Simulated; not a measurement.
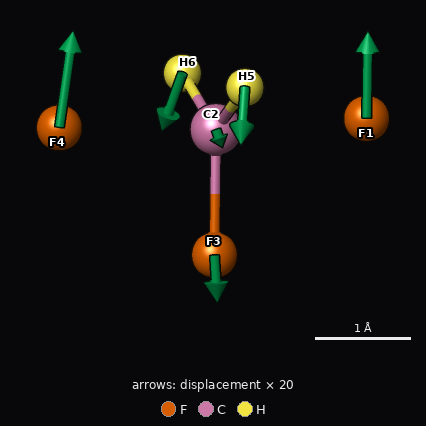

A constrained relaxation of CH2F3 (charge −1). The starting structure is drawn; green arrows show the displacements, magnified 20 times. The two geometries are superimposed by the best rigid fit.

The picture is a ball-and-stick view, seen at a tilt.

The reaction that was planned forms C2–F4 and breaks F1–C2 (atoms numbered from 1 in input order).

Computed with RKS PBE0-D4/def2-SVPD. Settings: held fixed: the distance between atoms 2 (C) and 4 (F), the distance between atoms 1 (F) and 2 (C), counting from 1; force threshold 0.08 eV/Å; at most 120 steps.

Q: Atoms of which element are displaced furthest, and by how much?

A: Fluorine: up to 0.053 Å, against 0.037 Å for hydrogen.

Q: What happened in the run?

A: The largest move after the best rigid fit is that of F4, 0.053 Å. Largest moves by element: F 0.053 Å, H 0.037 Å, C 0.011 Å. Near-neighbour distances that change, for instance: C2–F3 1.326 → 1.343 Å, C2–H5 1.080 → 1.084 Å. Among the angles between lasting bonds that change: H5–C2–H6 122.5° → 125.2°. The optimiser took 4 steps.

The PBE0-D4/def2-SVPD run behind this (6 atoms in its input) took 4 s of wall time on 4 threads (processor not recorded). The program was a development build.
